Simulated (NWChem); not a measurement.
**Energy and gradient calculation, with input and output: Si$_{2}$H$_{3}$OF**

- system: Si$_{2}$H$_{3}$OF
- method: PBE0/def2-SVPD, RKS (NWChem 7.3.0)

The geometry comes from this level: PBE0-D4/def2-TZVP.

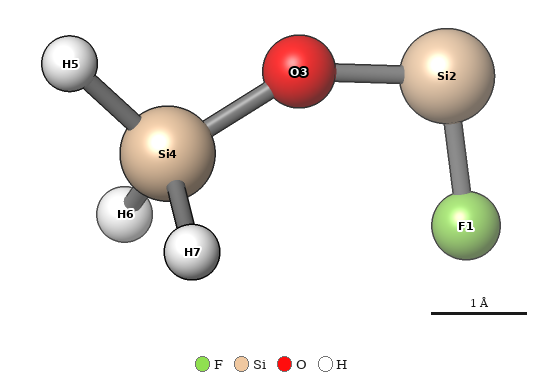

Figure 1. The structure (ball-and-stick view, seen at a tilt; atoms are numbered from 1 in the order of the input). Bond lengths as drawn: F–Si 1.62 Å, H–Si 1.48 Å and O–Si 1.63 to 1.66 Å.

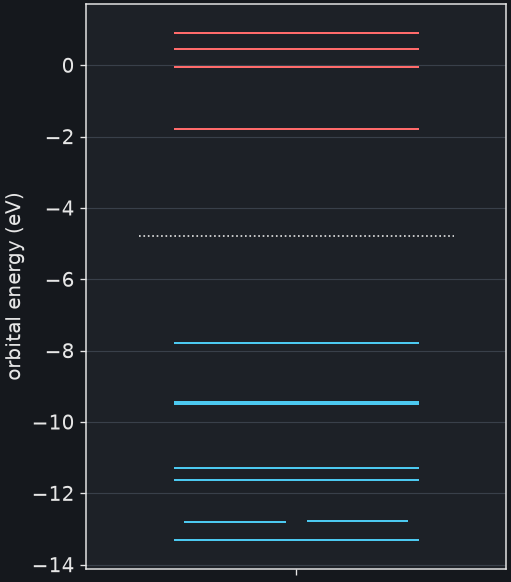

Figure 2. Orbital energies near the frontier; the dotted line parts filled from empty levels, and levels within 0.02 eV of each other stand side by side. Highest filled −7.79 eV, lowest empty −1.78 eV, 6.01 eV apart.

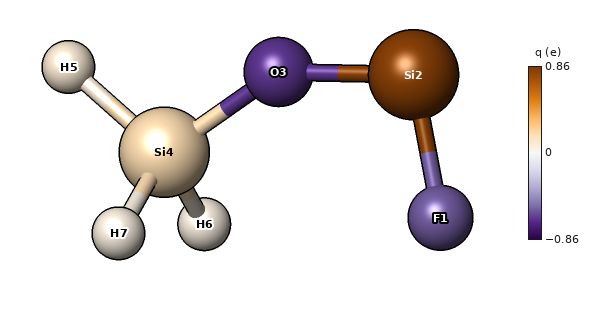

Figure 3. Mulliken charges, as the colour of each atom (ball-and-stick view, seen at a tilt; atoms are numbered from 1 in the order of the input; Mulliken charges depend strongly on the basis). By element: F −0.56, Si +0.18 to +0.82, O −0.65 and H +0.06 to +0.09 e.

The input that produced these results follows, with the program's output.

### Input file
```python
from ase.io import read
from ase.calculators.nwchem import NWChem

molecule = read('fh3osi2.xyz')

calc = NWChem(
    label='fh3osi2',
    theory='dft',
    memory='2200 mb',
    basis='def2-SVPD',
    basispar='spherical bse',
    dft={'xc': 'pbe0', 'mult': '1', 'grid': 'fine', 'convergence': 'energy 1e-08', 'iterations': '100', 'mulliken': None},
)
molecule.calc = calc

forces = molecule.get_forces()
print(f"energy = {molecule.get_potential_energy():.6f} eV")
print("forces (eV/A):")
for s, f in zip(molecule.symbols, forces):
    print(f"{s:2s} {f[0]:10.5f} {f[1]:10.5f} {f[2]:10.5f}")
print("dipole (e A):", molecule.get_dipole_moment().round(4))
```

### File fh3osi2.xyz
```
7

F      0.639300    -1.829500     1.608700
Si    -0.428700    -2.165500     0.441500
O     -0.538300    -0.736500    -0.334600
Si    -0.025600     0.837100    -0.406700
H     -0.705100     1.480700    -1.555500
H     -0.385700     1.537800     0.850000
H      1.444000     0.875800    -0.603300
```

### File fh3osi2.nwi
```
title "fh3osi2"

permanent_dir fh3osi2

scratch_dir fh3osi2

start fh3osi2

geometry units angstrom nocenter noautosym noautoz
  F  6.3929999999999998e-01 -1.8294999999999999e+00 1.6087000000000000e+00
  Si -4.2870000000000003e-01 -2.1655000000000002e+00 4.4150000000000000e-01
  O  -5.3830000000000000e-01 -7.3650000000000004e-01 -3.3460000000000001e-01
  Si -2.5600000000000001e-02 8.3709999999999996e-01 -4.0670000000000001e-01
  H  -7.0509999999999995e-01 1.4806999999999999e+00 -1.5555000000000001e+00
  H  -3.8569999999999999e-01 1.5378000000000001e+00 8.4999999999999998e-01
  H  1.4440000000000000e+00 8.7580000000000002e-01 -6.0329999999999995e-01
end

memory 2200 mb

basis spherical bse noprint
   * library def2-SVPD
end

dft
  xc pbe0
  mult 1
  grid fine
  convergence energy 1e-08
  iterations 100
  mulliken
end

task dft gradient
```

Launched with:
```bash
export ASE_NWCHEM_COMMAND="nwchem PREFIX.nwi > PREFIX.nwo"
python run.py
```

### What the program printed
```
energy = -20550.849588 eV
forces (eV/A):
F     0.86554    0.30961    0.92956
Si   -0.84209   -1.16327   -0.51797
O    -0.30524   -0.06042   -0.34931
Si    0.25099    0.82106   -0.05867
H    -0.06263    0.05075   -0.10156
H    -0.03414    0.05024    0.11303
H     0.12763   -0.00797   -0.01507
dipole (e A): [-0.0617  0.1573 -0.1465]
```

### Results in brief

```csv
quantity,value
outcome,converged
total energy,−755.229799 hartree
basis functions,118
largest force,1.527 eV/Å
HOMO,−7.79 eV
LUMO,−1.78 eV
dipole moment,1.07 D
hardware,"1 thread of AMD EPYC 7571, 16 GiB of memory available, shared host"
wall time,69 s
peak memory,0.13 GiB
```
